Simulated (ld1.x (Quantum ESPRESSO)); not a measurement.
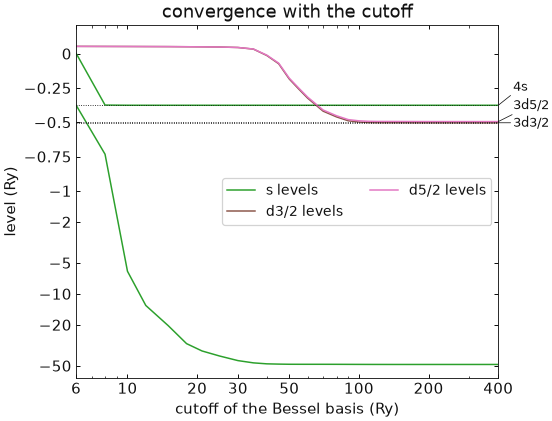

The pseudo-atom Hamiltonian at the reference potential is diagonalised in spherical Bessel functions (20 bohr box) up to the cutoff. Curves: the lowest levels of each channel that holds a bound state. Dotted lines: the all-electron valence levels.

- Ghost states: ghost state below the valence levels: s at -659.4 eV (p1/2, p3/2 not tested). A ghost is a state of the pseudo-atom that lies below a valence level of its channel, or is bound in a channel without one, and matches no all-electron valence level; bound levels above the valence ones can be real empty states. In Ry: s -48.46.
- Onset of the ghost: the lowest s curve lies clearly below the lowest valence level of its channel from about 8 Ry on and ends at -48.46 Ry.
- All-electron valence levels: 4s: -0.38 Ry; 3d3/2: -0.50 Ry; 3d5/2: -0.49 Ry. The potential isn't sound: its overlap operator has a negative eigenvalue, -0.11.

# Pseudopotential generation for Mn (part 1 of 2)

- system: manganese (Mn, Z = 25), core [Ne] 3s2, reference valence 3p6 3d5 4s2 4p0, valence charge 13.
- method: ultrasoft potential, PBE, fully relativistic, made with ld1.x (Quantum ESPRESSO) 7.5

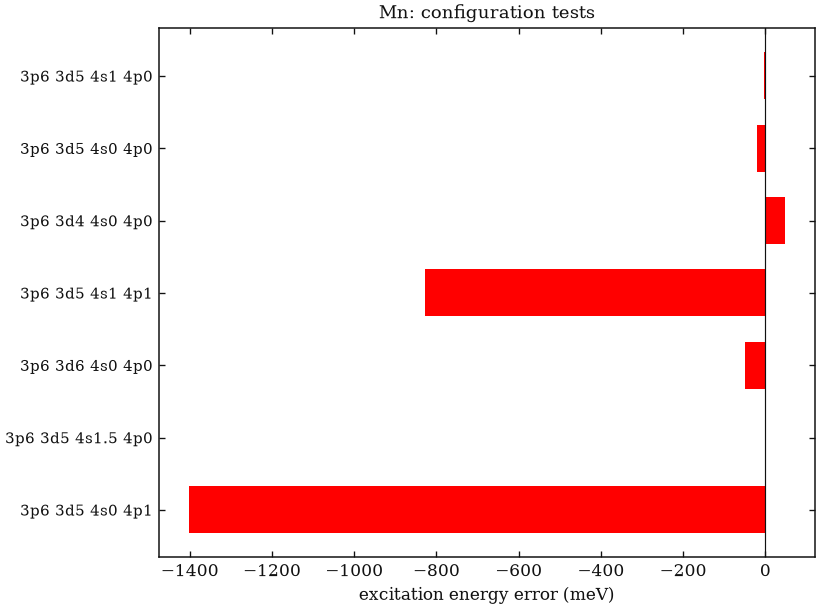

Errors, all-electron minus pseudo, of the energies of valence configurations relative to the unpolarised reference 3p6 3d5 4s2 4p0.

- Worst configuration: 3p6 3d5 4s0 4p1 (charge +1): the error is -1402 meV on an all-electron energy of +13.16 eV relative to the reference, or 11 %.
- Errors in meV: 3p6 3d5 4s1 4p0: -3.1; 3p6 3d5 4s0 4p0: -20; 3p6 3d4 4s0 4p0: +47; 3p6 3d5 4s1 4p1: -828; 3p6 3d6 4s0 4p0: -49; 3p6 3d5 4s1.5 4p0: -0.6; 3p6 3d5 4s0 4p1: -1402. The potential isn't sound: its ghost test gives ghost state below the valence levels: s at -659.4 eV (p1/2, p3/2 not tested); its overlap operator has a negative eigenvalue, -0.11.

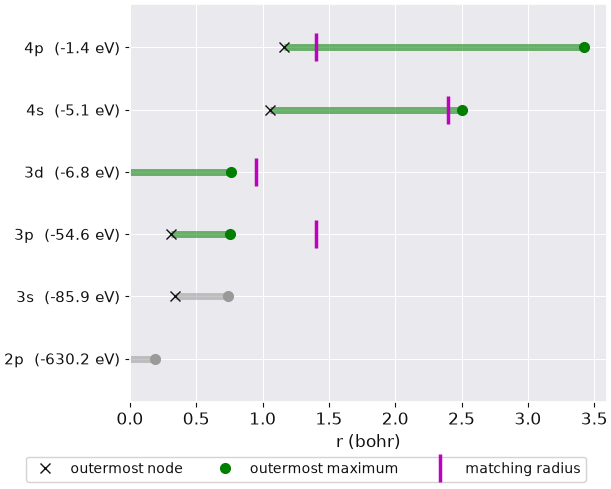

Outer shells of the all-electron reference atom: each bar runs from the outermost node (or the nucleus) to the outermost maximum of u(r); the tick is the radius chosen for the pseudo-wave. Shells without a tick have no pseudo-wave of their own. Levels, nodes and maxima are from ld1.x, scalar-relativistic.

- Radii against the shells: 3p: 1.40 bohr, outside the maximum; 3d: 0.95 bohr, outside the maximum; 4s: 2.40 bohr, between node and maximum; 4p: 1.40 bohr, between node and maximum.

These pictures come from the run below.

The input:
```
 &input
   title='Mn', zed=25., rel=2, dft='PBE', iswitch=3,
   config='[Ar] 3d5 4s2 4p0', rel_dist='average',
   nld=5, rlderiv=2.60, eminld=-6.0, emaxld=5.0, deld=0.02
 /
 &inputp
   pseudotype=3, tm=.true., lloc=-2, rcloc=0.75,
   nlcc=.true., new_core_ps=.true., rcore=0.75,
   file_pseudopw='Mn.UPF', file_wfcaegen='ae.wfc', file_wfcncgen='nc.wfc', file_beta='beta', file_chi='chi', file_wfcusgen='us.wfc'
 /
6
4S  1  0   2.00   0.00  1.75  2.40  0.0
4S  1  0   0.00   0.10  1.75  2.40  0.0
3P  2  1   6.00   0.00  1.35  1.40  0.0
4P  3  1   0.00   0.00  1.35  1.40  0.0
3D  3  2   5.00   0.00  0.80  0.95  0.0
3D  3  2   0.00   2.35  0.80  0.95  0.0
 &test
   configts(1)='3p6 3d5 4s2 4p0'
 /
```

Input of the test run:
```
 &input
   title='Mn', zed=25., rel=2, dft='PBE', iswitch=2,
   config='[Ar] 3d5 4s2 4p0', rel_dist='average'
 /
 &test
   file_pseudo='Mn.UPF', nconf=8,
   configts(1)='3p6 3d5 4s2 4p0',
   configts(2)='3p6 3d5 4s1 4p0',
   configts(3)='3p6 3d5 4s0 4p0',
   configts(4)='3p6 3d4 4s0 4p0',
   configts(5)='3p6 3d5 4s1 4p1',
   configts(6)='3p6 3d6 4s0 4p0',
   configts(7)='3p6 3d5 4s1.5 4p0',
   configts(8)='3p6 3d5 4s0 4p1'
 /
```

Run as:
```bash
ld1.x < Mn.in > Mn.out
```

Log:
```
     Program LD1 v.7.5
     --------------------------- All-electron run ----------------------------

     Mn
     dirac relativistic calculation

     atomic number is 25.00
     dft =PBE   lsd =0 sic =0 latt =0  beta=0.20 tr2=1.0E-14
     Exchange-correlation= PBE
                           (   1   4   3   4   0   0   0)
     mesh =1187 r(mesh) = 100.09544 a.u. xmin = -7.00 dx = 0.01250
     1 Ry =  13.60569312 eV, c = 137.03599908

     n l j   nl                  e(Ry)          e(Ha)          e(eV)
     Spin orbit split results
     1 0 0.5 1S 1( 2.00)      -472.4669      -236.2334     -6428.2392
     2 0 0.5 2S 1( 2.00)       -54.6644       -27.3322      -743.7468
     2 1 0.5 2P 1( 2.00)       -46.8165       -23.4083      -636.9713
     2 1 1.5 2P 1( 4.00)       -46.0499       -23.0250      -626.5414
     3 0 0.5 3S 1( 2.00)        -6.3107        -3.1553       -85.8609
     3 1 0.5 3P 1( 2.00)        -4.0742        -2.0371       -55.4317
     3 1 1.5 3P 1( 4.00)        -3.9808        -1.9904       -54.1614
     3 2 1.5 3D 1( 2.00)        -0.5029        -0.2514        -6.8423
     3 2 2.5 3D 1( 3.00)        -0.4942        -0.2471        -6.7243
     4 0 0.5 4S 1( 2.00)        -0.3753        -0.1877        -5.1064
     4 1 0.5 4P 1( 0.00)        -0.1027        -0.0513        -1.3968
     4 1 1.5 4P 1( 0.00)        -0.0998        -0.0499        -1.3575
     Averaged results
     1 0     1S 1( 2.00)      -472.4669      -236.2334     -6428.2392
     2 0     2S 1( 2.00)       -54.6644       -27.3322      -743.7468
     2 1     2P 1( 6.00)       -46.3055       -23.1527      -630.0180
     3 0     3S 1( 2.00)        -6.3107        -3.1553       -85.8609
     3 1     3P 1( 6.00)        -4.0119        -2.0060       -54.5848
     3 2     3D 1( 5.00)        -0.4977        -0.2488        -6.7715
     4 0     4S 1( 2.00)        -0.3753        -0.1877        -5.1064
     4 1     4P 1( 0.00)        -0.1007        -0.0504        -1.3706

     final scf error:  1.3E-15 reached in  30 iterations

     Etot =   -2316.634342 Ry,   -1158.317171 Ha,  -31519.415932 eV

     Ekin =    2346.319958 Ry,    1173.159979 Ha,   31923.309322 eV
     Encl =   -5534.502540 Ry,   -2767.251270 Ha,  -75300.743143 eV
     Eh   =     975.459179 Ry,     487.729589 Ha,   13271.798238 eV
     Exc  =    -103.910939 Ry,     -51.955470 Ha,   -1413.780349 eV

     normalization and overlap integrals

     s(1S/1S) =  1.000000  <r> =   0.0609  <r2> =    0.0050  r(max) =   0.0400
     s(2S/2S) =  1.000000  <r> =   0.2792  <r2> =    0.0922  r(max) =   0.2331
     s(2P/2P) =  1.000000  <r> =   0.2451  <r2> =    0.0740  r(max) =   0.1861
     s(2P/2P) =  1.000000  <r> =   0.2480  <r2> =    0.0756  r(max) =   0.1885
     s(3S/3S) =  1.000000  <r> =   0.8514  <r2> =    0.8370  r(max) =   0.7361
     s(3P/3P) =  1.000000  <r> =   0.8981  <r2> =    0.9519  r(max) =   0.7454
     s(3P/3P) =  1.000000  <r> =   0.9072  <r2> =    0.9713  r(max) =   0.7547
     s(3D/3D) =  1.000000  <r> =   1.2193  <r2> =    2.0143  r(max) =   0.7642
     s(3D/3D) =  1.000000  <r> =   1.2261  <r2> =    2.0387  r(max) =   0.7642
     s(4S/4S) =  1.000000  <r> =   3.0942  <r2> =   11.1387  r(max) =   2.5058
     s(4P/4P) =  1.000000  <r> =   4.5013  <r2> =   24.3436  r(max) =   3.3825
     s(4P/4P) =  1.000000  <r> =   4.5528  <r2> =   24.9012  r(max) =   3.4251

     ------------------------ End of All-electron run ------------------------

     --------------------- Generating US pseudopotential ---------------------

      Generating local potential from pseudized AE potential:
      Matching radius rcloc =   0.7500
      Enforcing V''(0)=0 (lloc=-2)

      Local pseudo, rcloc= 0.745 Estimated cut-off energy=    54.47 Ry

      Computing core charge for nlcc:

       r > 0.75 : true rho core
      Core charge pseudized with two Bessel functions
      Integrated core pseudo-charge :   2.77

     Fully relativistic calculation: |psi|^2

     Wfc 4S LC norm =  0.99997165 SC norm =  0.00002594 missing  0.00000241

     Wfc 3P LC norm =  0.99972312 SC norm =  0.00027687 missing  0.00000001

     Wfc 3P LC norm =  0.99972750 SC norm =  0.00027248 missing  0.00000002

     Wfc 4P LC norm =  0.99998670 SC norm =  0.00001297 missing  0.00000032

     Wfc 4P LC norm =  0.99998700 SC norm =  0.00000965 missing  0.00000335

     Wfc 3D LC norm =  0.99983517 SC norm =  0.00016482 missing  0.00000001

     Wfc 3D LC norm =  0.99983639 SC norm =  0.00016266 missing  0.00000094

      Wfc   4S  rcut= 1.744  Using Troullier-Martins method
      Wfc-us  4S rcutus= 2.414  Estimated cut-off energy=     7.53 Ry

      Wfc   4S  rcut= 1.744  Using Troullier-Martins method
      Wfc-us  4S rcutus= 2.414  Estimated cut-off energy=     8.26 Ry

      Wfc   3P  rcut= 1.358  Using Troullier-Martins method
      Wfc-us  3P rcutus= 1.393  Estimated cut-off energy=    43.04 Ry

      Wfc   3P  rcut= 1.358  Using Troullier-Martins method
      Wfc-us  3P rcutus= 1.393  Estimated cut-off energy=    42.97 Ry

      Wfc   4P  rcut= 1.358  Using Troullier-Martins method
      Wfc-us  4P rcutus= 1.393  Estimated cut-off energy=    78.84 Ry

      Wfc   4P  rcut= 1.358  Using Troullier-Martins method
      Wfc-us  4P rcutus= 1.393  Estimated cut-off energy=    78.34 Ry

      Wfc   3D  rcut= 0.803  Using Troullier-Martins method
      Wfc-us  3D rcutus= 0.957  Estimated cut-off energy=   122.78 Ry

      Wfc   3D  rcut= 0.803  Using Troullier-Martins method
      Wfc-us  3D rcutus= 0.957  Estimated cut-off energy=   122.75 Ry

      Wfc   3D  rcut= 0.803  Using Troullier-Martins method
      Wfc-us  3D rcutus= 0.957  Estimated cut-off energy=   134.02 Ry

      Wfc   3D  rcut= 0.803  Using Troullier-Martins method
      Wfc-us  3D rcutus= 0.957  Estimated cut-off energy=   133.87 Ry

     ------------------- End of pseudopotential generation -------------------

     --------------------------- All-electron run ----------------------------

     Mn
     dirac relativistic calculation

     atomic number is 25.00
     dft =PBE   lsd =0 sic =0 latt =0  beta=0.20 tr2=1.0E-14
     Exchange-correlation= PBE
                           (   1   4   3   4   0   0   0)
     mesh =1187 r(mesh) = 100.09544 a.u. xmin = -7.00 dx = 0.01250
     1 Ry =  13.60569312 eV, c = 137.03599908

     n l j   nl                  e(Ry)          e(Ha)          e(eV)
     Spin orbit split results
     1 0 0.5 1S 1( 2.00)      -472.4669      -236.2334     -6428.2392
     2 0 0.5 2S 1( 2.00)       -54.6644       -27.3322      -743.7468
     2 1 0.5 2P 1( 2.00)       -46.8165       -23.4083      -636.9713
     2 1 1.5 2P 1( 4.00)       -46.0499       -23.0250      -626.5414
     3 0 0.5 3S 1( 2.00)        -6.3107        -3.1553       -85.8609
     3 1 0.5 3P 1( 2.00)        -4.0742        -2.0371       -55.4317
     3 1 1.5 3P 1( 4.00)        -3.9808        -1.9904       -54.1614
     3 2 1.5 3D 1( 2.00)        -0.5029        -0.2514        -6.8423
     3 2 2.5 3D 1( 3.00)        -0.4942        -0.2471        -6.7243
     4 0 0.5 4S 1( 2.00)        -0.3753        -0.1877        -5.1064
     4 1 0.5 4P 1( 0.00)        -0.1027        -0.0513        -1.3968
     4 1 1.5 4P 1( 0.00)        -0.0998        -0.0499        -1.3575
     Averaged results
     1 0     1S 1( 2.00)      -472.4669      -236.2334     -6428.2392
     2 0     2S 1( 2.00)       -54.6644       -27.3322      -743.7468
     2 1     2P 1( 6.00)       -46.3055       -23.1527      -630.0180
     3 0     3S 1( 2.00)        -6.3107        -3.1553       -85.8609
     3 1     3P 1( 6.00)        -4.0119        -2.0060       -54.5848
     3 2     3D 1( 5.00)        -0.4977        -0.2488        -6.7715
     4 0     4S 1( 2.00)        -0.3753        -0.1877        -5.1064
     4 1     4P 1( 0.00)        -0.1007        -0.0504        -1.3706

     final scf error:  1.3E-15 reached in  30 iterations

     Etot =   -2316.634342 Ry,   -1158.317171 Ha,  -31519.415932 eV

     Ekin =    2346.319958 Ry,    1173.159979 Ha,   31923.309322 eV
     Encl =   -5534.502540 Ry,   -2767.251270 Ha,  -75300.743143 eV
     Eh   =     975.459179 Ry,     487.729589 Ha,   13271.798238 eV
     Exc  =    -103.910939 Ry,     -51.955470 Ha,   -1413.780349 eV

     normalization and overlap integrals

     s(1S/1S) =  1.000000  <r> =   0.0609  <r2> =    0.0050  r(max) =   0.0400
     s(2S/2S) =  1.000000  <r> =   0.2792  <r2> =    0.0922  r(max) =   0.2331
     s(2P/2P) =  1.000000  <r> =   0.2451  <r2> =    0.0740  r(max) =   0.1861
     s(2P/2P) =  1.000000  <r> =   0.2480  <r2> =    0.0756  r(max) =   0.1885
     s(3S/3S) =  1.000000  <r> =   0.8514  <r2> =    0.8370  r(max) =   0.7361
     s(3P/3P) =  1.000000  <r> =   0.8981  <r2> =    0.9519  r(max) =   0.7454
     s(3P/3P) =  1.000000  <r> =   0.9072  <r2> =    0.9713  r(max) =   0.7547
     s(3D/3D) =  1.000000  <r> =   1.2193  <r2> =    2.0143  r(max) =   0.7642
     s(3D/3D) =  1.000000  <r> =   1.2261  <r2> =    2.0387  r(max) =   0.7642
     s(4S/4S) =  1.000000  <r> =   3.0942  <r2> =   11.1387  r(max) =   2.5058
     s(4P/4P) =  1.000000  <r> =   4.5013  <r2> =   24.3436  r(max) =   3.3825
     s(4P/4P) =  1.000000  <r> =   4.5528  <r2> =   24.9012  r(max) =   3.4251

     ------------------------ End of All-electron run ------------------------

     Computing logarithmic derivative in   2.58543
     Computing logarithmic derivative in   2.58543
     Computing the partial wave expansion
     R is outside the sphere for l=    0 j= 0.50
     R is outside the sphere for l=    0 j= 0.50
     R is outside the sphere for l=    1 j= 0.50
     R is outside the sphere for l=    1 j= 0.50
     R is outside the sphere for l=    1 j= 1.50
     R is outside the sphere for l=    1 j= 1.50
     R is outside the sphere for l=    2 j= 1.50
     R is outside the sphere for l=    2 j= 1.50
     R is outside the sphere for l=    2 j= 2.50
     R is outside the sphere for l=    2 j= 2.50

     ---------------------- Testing the pseudopotential ----------------------

     Mn
     dirac relativistic calculation

     atomic number is 25.00   valence charge is 13.00
     dft =PBE   lsd =0 sic =0 latt =0  beta=0.20 tr2=1.0E-14
     mesh =1187 r(mesh) = 100.09544 xmin = -7.00 dx = 0.01250

     n l  j  nl             e AE (Ry)       e PS (Ry)    De AE-PS (Ry)
     2 1 0.5 3P   1( 2.00)       -4.07416       -4.07416       -0.00000
     2 1 1.5 3P   1( 4.00)       -3.98079       -3.98079        0.00000
     3 2 1.5 3D   1( 2.00)       -0.50290       -0.50282       -0.00007
     3 2 2.5 3D   1( 3.00)       -0.49423       -0.49426        0.00004
     1 0 0.5 4S   1( 2.00)       -0.37531       -0.37532        0.00000
     3 1 0.5 4P   1( 0.00)       -0.10266       -0.04956       -0.05310  !
     3 1 1.5 4P   1( 0.00)       -0.09977       -0.05371       -0.04606  !

     eps = 9.6E-15  iter =  5

     Etot =   -2316.634342 Ry,   -1158.317171 Ha,  -31519.415932 eV
     Etotps =  -151.895412 Ry,     -75.947706 Ha,   -2066.642364 eV

     Ekin =      74.844883 Ry,      37.422441 Ha,    1018.316506 eV
     Encl =    -354.005016 Ry,    -177.002508 Ha,   -4816.483613 eV
     Ehrt =     124.781962 Ry,      62.390981 Ha,    1697.745083 eV
     Ecxc =     -24.590381 Ry,     -12.295191 Ha,    -334.569180 eV
     (Ecc =      -3.770532 Ry,      -1.885266 Ha,     -51.300697 eV)
     Epseu=      27.073140 Ry,      13.536570 Ha,     368.348840 eV

     ---------------------- End of pseudopotential test ----------------------
```

Output of the test run (extracts):
```
     ---------------------- Testing the pseudopotential ----------------------

     Mn
     dirac relativistic calculation

     atomic number is 25.00   valence charge is 13.00
     dft =PBE   lsd =0 sic =0 latt =0  beta=0.20 tr2=1.0E-14
     mesh =1187 r(mesh) = 100.09544 xmin = -7.00 dx = 0.01250

     n l  j  nl             e AE (Ry)       e PS (Ry)    De AE-PS (Ry)
     2 1 0.5 3P   1( 2.00)       -4.07416       -4.07416       -0.00000
     2 1 1.5 3P   1( 4.00)       -3.98079       -3.98079        0.00000
     3 2 1.5 3D   1( 2.00)       -0.50290       -0.50282       -0.00007
     3 2 2.5 3D   1( 3.00)       -0.49423       -0.49426        0.00004
     1 0 0.5 4S   1( 2.00)       -0.37531       -0.37532        0.00000
     3 1 0.5 4P   1( 0.00)       -0.10266       -0.04956       -0.05310  !
     3 1 1.5 4P   1( 0.00)       -0.09977       -0.05371       -0.04606  !

     eps = 9.6E-15  iter =  5

     Etot =   -2316.634342 Ry,   -1158.317171 Ha,  -31519.415932 eV
     Etotps =  -151.895412 Ry,     -75.947706 Ha,   -2066.642364 eV

     Ekin =      74.844883 Ry,      37.422441 Ha,    1018.316506 eV
     Encl =    -354.005016 Ry,    -177.002508 Ha,   -4816.483613 eV
     Ehrt =     124.781962 Ry,      62.390981 Ha,    1697.745083 eV
     Ecxc =     -24.590381 Ry,     -12.295191 Ha,    -334.569180 eV
     (Ecc =      -3.770532 Ry,      -1.885266 Ha,     -51.300697 eV)
     Epseu=      27.073140 Ry,      13.536570 Ha,     368.348840 eV

     ---------------------- End of pseudopotential test ----------------------

     ---------------------- Testing the pseudopotential ----------------------

     Mn
     dirac relativistic calculation

     atomic number is 25.00   valence charge is 13.00
     dft =PBE   lsd =0 sic =0 latt =0  beta=0.20 tr2=1.0E-14
     mesh =1187 r(mesh) = 100.09544 xmin = -7.00 dx = 0.01250

     n l  j  nl             e AE (Ry)       e PS (Ry)    De AE-PS (Ry)
     2 1 0.5 3P   1( 2.00)       -4.67940       -4.67727       -0.00213
     2 1 1.5 3P   1( 4.00)       -4.58620       -4.58411       -0.00209
     3 2 1.5 3D   1( 2.00)       -1.10100       -1.09975       -0.00125
     3 2 2.5 3D   1( 3.00)       -1.09216       -1.09103       -0.00113
     1 0 0.5 4S   1( 1.00)       -0.87291       -0.87348        0.00058
     3 1 0.5 4P   1( 0.00)       -0.53219       -0.42807       -0.10411  !
     3 1 1.5 4P   1( 0.00)       -0.52692       -0.43522       -0.09170  !

     eps = 4.2E-15  iter = 15

     Etot =   -2316.015773 Ry,   -1158.007886 Ha,  -31510.999874 eV
     Etotps =  -151.276616 Ry,     -75.638308 Ha,   -2058.223218 eV
     dEtot_ae =       0.618569 Ry
     dEtot_ps =       0.618796 Ry,   Delta E=      -0.000227 Ry

     Ekin =      75.783593 Ry,      37.891796 Ha,    1031.088309 eV
     Encl =    -346.373626 Ry,    -173.186813 Ha,   -4712.653263 eV
     Ehrt =     117.326581 Ry,      58.663291 Ha,    1596.309460 eV
     Ecxc =     -24.251820 Ry,     -12.125910 Ha,    -329.962820 eV
     (Ecc =      -3.770532 Ry,      -1.885266 Ha,     -51.300697 eV)
     Epseu=      26.238656 Ry,      13.119328 Ha,     356.995096 eV

     ---------------------- End of pseudopotential test ----------------------
```

(Continued in part 2.) Outcome of the run: generated, but the overlap operator is not positive, so unusable.

Run time: the calculation behind this needed 2 s of wall time on one thread (processor not recorded).
